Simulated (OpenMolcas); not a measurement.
## Excited-state calculation of PH3 (part 1 of 2)

PH3, SMILES P, computed with CASPT2/ANO-L-VDZP (OpenMolcas 26.06).

The geometry comes from this level: PBE0-D4/def2-TZVP.

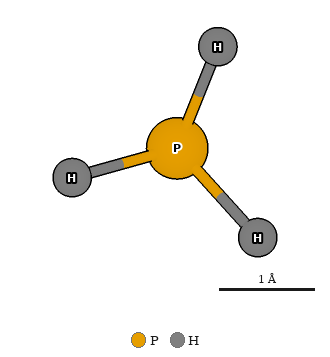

*The input geometry (ball-and-stick view, seen on its broad side).*

Bond lengths as drawn: H–P 1.42 Å.

Input file
```
&GATEWAY
Coord
4
angstrom
P        0.346000      -0.326500      -0.332800
H        0.630900      -0.034000       1.027000
H       -1.005500      -0.663000      -0.057200
H        0.028700       1.023500      -0.636900
Basis=ANO-L-VDZP
Group=NoSym
&SEWARD
&RASSCF
FileOrb=$CurrDir/step2.RasOrb
Spin=1
Nactel=6 0 0
Inactive=6
Ras2=6
CIRoot=2 2 1
OrbListing=Nothing
&CASPT2
XMultistate=all
Shift=0.3
```

Run on 1 thread of Intel Xeon @ 2.50GHz (Skylake/Cascade Lake), 96 GiB of memory available, shared host.

Command:
```bash
export MOLCAS_MEM=1860
pymolcas step5.input > step5.log
```

The program's output
```
--- Start Module: gateway ---

                                              &GATEWAY

                       available to each process: 1.9 GB of memory, 1 thread

++    Symmetry information:
      ---------------------

                    Character Table for C1

                             E
                    a        1  x, y, xy, Rz, z, xz, Ry, yz, Rx, I
--

++    Basis set information:
      ----------------------

      Basis set label: P.ANO-L...4S3P1D.

      Electronic valence basis set:
      ------------------
      Associated Effective Charge  15.000000 au
      Associated Actual Charge     15.000000 au
      Nuclear Model: Point charge

      Shell  nPrim  nBasis  Cartesian Spherical Contaminant
         s      17       4        X
         p      12       3        X
         d       5       1                 X

      Basis set label: H.ANO-L...2S1P.

      Electronic valence basis set:
      ------------------
      Associated Effective Charge   1.000000 au
      Associated Actual Charge      1.000000 au
      Nuclear Model: Point charge

      Shell  nPrim  nBasis  Cartesian Spherical Contaminant
         s       8       2        X
         p       4       1        X
--

++    Molecular structure info:
      -------------------------

                    ************************************************
                    **** Cartesian Coordinates / bohr, angstrom ****
                    ************************************************

     Center  Label                x              y              z                     x              y              z
        1      P1               0.653845      -0.616996      -0.628901              0.346000      -0.326500      -0.332800
        2      H2               1.192228      -0.064251       1.940749              0.630900      -0.034000       1.027000
        3      H3              -1.900120      -1.252888      -0.108092             -1.005500      -0.663000      -0.057200
        4      H4               0.054235       1.934135      -1.203567              0.028700       1.023500      -0.636900

                    ***************************************
                    *    InterNuclear Distances / bohr    *
                    ***************************************

               1 P1            2 H2            3 H3            4 H4
    1 P1       0.000000
    2 H2       2.682999        0.000000
    3 H3       2.682972        3.895282        0.000000
    4 H4       2.682916        3.895548        3.895726        0.000000

                    *******************************************
                    *    InterNuclear Distances / angstrom    *
                    *******************************************

               1 P1            2 H2            3 H3            4 H4
    1 P1       0.000000
    2 H2       1.419782        0.000000
    3 H3       1.419768        2.061295        0.000000
    4 H4       1.419738        2.061435        2.061530        0.000000

                    **************************************
                    *    Valence Bond Angles / degree    *
                    **************************************
                          Atom centers                 Phi
                      2 H2       1 P1       3 H3        93.09
                      2 H2       1 P1       4 H4        93.10
                      3 H3       1 P1       4 H4        93.11
--

            Nuclear Potential Energy             17.54262184 au

--- Stop Module: gateway /rc=_RC_ALL_IS_WELL_ ---

--- Start Module: seward ---

                                              &SEWARD

                       available to each process: 1.9 GB of memory, 1 thread

               SEWARD will generate:
                  Multipole Moment integrals up to order  2
                  Kinetic Energy integrals
                  Nuclear Attraction integrals (point charge)
                  One-Electron Hamiltonian integrals
                  Velocity integrals
                  Orbital angular momentum around (  0.5763  -0.5438  -0.5543 )
                  Velocity quadrupole around (  0.5763  -0.5438  -0.5543 )
                  Two-Electron Repulsion integrals

                   Integrals are discarded if absolute value <: 1.00E-14
                   Integral cutoff threshold is set to       <: 1.00E-16

            Nuclear Potential Energy             17.54262184 au

      Basis set specifications :
      Symmetry species         a
      Basis functions           33

--- Stop Module: seward /rc=_RC_ALL_IS_WELL_ ---
--- Module seward spent 1 second ---

--- Start Module: rasscf ---

                                              &RASSCF

                       available to each process: 1.9 GB of memory, 1 thread

      Header of the ONEINT file:
      --------------------------

      OrdInt status: non-squared

      Cartesian coordinates in angstrom:
      -----------------------------------------------------
      No.  Label        X            Y            Z
      -----------------------------------------------------
       1   P1         0.34600000  -0.32650000  -0.33280000
       2   H2         0.63090000  -0.03400000   1.02700000
       3   H3        -1.00550000  -0.66300000  -0.05720000
       4   H4         0.02870000   1.02350000  -0.63690000
      -----------------------------------------------------
      Nuclear repulsion energy =   17.54262184

++    Wave function specifications:
      -----------------------------

      Number of closed shell electrons          12
      Number of electrons in active shells       6
      Max number of holes in RAS1 space          0
      Max nr of electrons in RAS3 space          0
      Number of inactive orbitals                6
      Number of active orbitals                  6
      Number of secondary orbitals              21
      Spin quantum number                      0.0
      State symmetry                             1
--

++    Orbital specifications:
      -----------------------

      Symmetry species                           1
                                                 a
      Frozen orbitals                            0
      Inactive orbitals                          6
      Active orbitals                            6
      RAS1 orbitals                              0
      RAS2 orbitals                              6
      RAS3 orbitals                              0
      Secondary orbitals                        21
      Deleted orbitals                           0
      Number of basis functions                 33
--

++    CI expansion specifications:
      ----------------------------

      Number of CSFs                           175
      Number of spin combinations              210
      Number of determinants                   400
      Number of root(s) required                 2
      Root chosen for geometry opt.              2
      CI roots used                              1     2
      weights                                0.500 0.500
      highest root included in the CI            2
      max. size of the explicit Hamiltonian    175
--

++    Optimization specifications:
      ----------------------------

      RASSCF algorithm: Conventional
      Maximum number of macro iterations       200
      Maximum number of SX iterations          100
      Threshold for RASSCF energy            1.000E-08
      Threshold for max MO rotation          1.000E-01
      Threshold for max BLB element          1.000E-04
      Level shift parameter                  5.000E-01
      Make Quasi-Newton update
--

      The MO-coefficients are taken from the file:
      step2.RasOrb
      Title: RASSCF average (pseudo-natural) orbitals

      Total molecular charge    0.00

      ************************************************************************************************************************
      *                                            Wave function control section                                             *
      ************************************************************************************************************************

                                         RASSCF iterations: Energy and convergence statistics
                                         ----------------------------------------------------

          iter iter root      energy       change     param      element    value   shift minimum  type update hh:mm:ss
 Nr of preliminary CI iterations:   1
        1   1    4    0  -342.38374084    0.00E+00   5.06E-05    7  23 1  5.17E-06   0.15   0.00    SX    NO    0:00:00
        2   1    3    0  -342.38374084   -1.12E-09   3.32E-05    8  23 1  2.80E-06   0.15   0.00    SX    NO    0:00:00
        3   1    3    0  -342.38374084   -4.84E-10   2.78E-05   11  14 1 -2.11E-06   0.15   0.00    SX    NO    0:00:00
        4   1    3    0  -342.38374084   -2.78E-10   2.34E-05   11  14 1 -1.85E-06   0.15   0.00    SX    NO    0:00:00
      Convergence after  4 iterations
        5   1    3    0  -342.38374084   -1.78E-10   2.34E-05   11  14 1 -1.64E-06   0.15   0.00    SX    NO    0:00:00

      ************************************************************************************************************************
                                                      Wave function printout:
                       occupation of active orbitals, and spin coupling of open shells (u,d: Spin up or down)
      ************************************************************************************************************************

      Note: transformation to natural orbitals
      has been made, which may change the order of the CSFs.

      printout of CI-coefficients larger than  0.05 for root  1
      energy=    -342.511689
      conf/sym  111111     Coeff  Weight
             1  222000  -0.98685 0.97386
            20  2udu0d   0.05054 0.00255
            29  202200   0.06867 0.00472
            38  ud2u0d   0.07291 0.00532

      printout of CI-coefficients larger than  0.05 for root  2
      energy=    -342.255793
      conf/sym  111111     Coeff  Weight
             3  22u0d0  -0.98442 0.96908
            36  ud2ud0  -0.06115 0.00374
            72  20u2d0  -0.07362 0.00542
            84  uduudd   0.06712 0.00450

      Natural orbitals and occupation numbers for root  1
      sym 1:   1.981070   1.976395   1.996024   0.025634   0.000446   0.020431

      Natural orbitals and occupation numbers for root  2
      sym 1:   1.981156   1.969464   1.012502   0.027749   0.991336   0.017792

      ************************************************************************************************************************
      *                                                    Final results                                                     *
      ************************************************************************************************************************

++    Final optimization conditions:
      ------------------------------

      Average CI energy                            -342.38374084
      RASSCF energy for state  2                   -342.25579277
      Super-CI energy                                -0.00000000
      RASSCF energy change                           -0.00000000
      Max change in MO coefficients              -2.059E-05
      Max non-diagonal density matrix element     2.338E-05
      Maximum BLB matrix element                 -1.644E-06
      (orbital pair  11,  14 in symmetry   1)
      Norm of electronic gradient            9.092E-02
--

      Final state energy(ies):
      ------------------------

::    RASSCF root number  1 Total energy:   -342.51168892
::    RASSCF root number  2 Total energy:   -342.25579277
      Von Neumann Entropy (Root   1) =  0.18421

      Mulliken population analysis for root number:  1
      -----------------------------------------------

++    Molecular charges:
      ------------------

      Mulliken charges per centre
      ---------------------------

                P1      H2      H3      H4
      Total   14.7850  1.0910  1.0910  1.0330

      N-E      0.2150 -0.0910 -0.0910 -0.0330

      Total electronic charge=   18.000000

      Total            charge=   -0.000000
--

      Expectation values of various properties for root number:  1
      -----------------------------------------------------------

++    Molecular properties:
      ---------------------

      Charge (e):
                      =   -0.0000
      Dipole Moment (debye):
      Origin of the operator (angstrom)=    0.3050   -0.2878   -0.2933
                   X= -6.4933E-01               Y=  7.7857E-01               Z=  5.2840E-01           Total=  1.1432E+00
      Quadrupole Moment (debye*angstrom):
      Origin of the operator (angstrom)=    0.3050   -0.2878   -0.2933
                  XX= -1.5151E+01              XY=  6.0428E-01              XZ=  7.3911E-01              YY= -1.4695E+01
                  YZ= -7.5748E-01              ZZ= -1.5105E+01
      In traceless form (debye*angstrom)
                  XX= -2.5086E-01              XY=  9.0642E-01              XZ=  1.1087E+00              YY=  4.3307E-01
                  YZ= -1.1362E+00              ZZ= -1.8221E-01
--

      LoProp population analysis for root number:  1
      -----------------------------------------------

++    LoProp analysis:
      ----------------

++    Static properties:
      ------------------

      LoProp Charges per center

                   P1       H2       H3       H4
      Nuclear     15.0000   1.0000   1.0000   1.0000
      Electronic -14.9395  -1.0340  -1.0340  -0.9925

      Total        0.0605  -0.0340  -0.0340   0.0075
--

      Natural Bond Order analysis for root number:  1
```

Time and hardware: the OpenMolcas run behind this (4 atoms in its input) took 3.9 s of wall time on one thread of Intel Xeon Platinum 8259CL (Skylake/Cascade Lake). The machine was shared with other jobs.
